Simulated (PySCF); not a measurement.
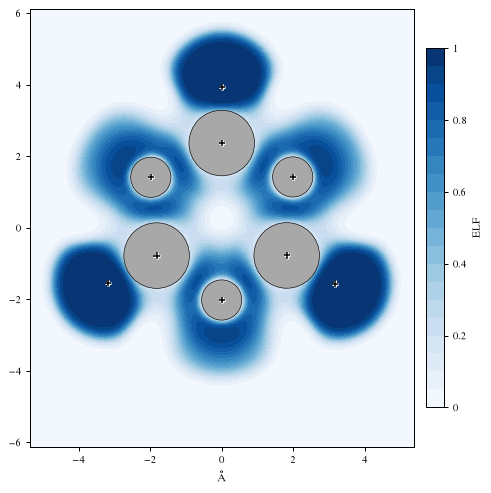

The electron localisation function on a plane through atoms (crosses mark nuclei in the plane; grey discs cover the cores).

Computed with CAM-B3LYP/def2-SVPD, SCF density, gas phase in PySCF 2.14.0.

Candidates:
A. C4H6Cl4HfN2
B. Ga3H3S3

Which system is this?

Answer. Candidate B: Ga3H3S3 on the plane of atoms Ga4, S6 and Ga7, which holds Ga, H and S. Ga–S (2.20 Å): the ELF peaks at about 0.85 in the valence shell of S, 0.9 Å from its nucleus, and is about 0.65 at the midpoint. Ga–H (1.56 Å): the ELF climbs to about 1 towards the hydrogen.

Of two timed runs behind this (TDDFT CAM-B3LYP/def2-SVPD; inputs of 9 to 17 atoms), the shorter took 4.1 min of wall time and the longer 6.2 min, on one thread of Arm Neoverse V1. The hosts were shared with other jobs.
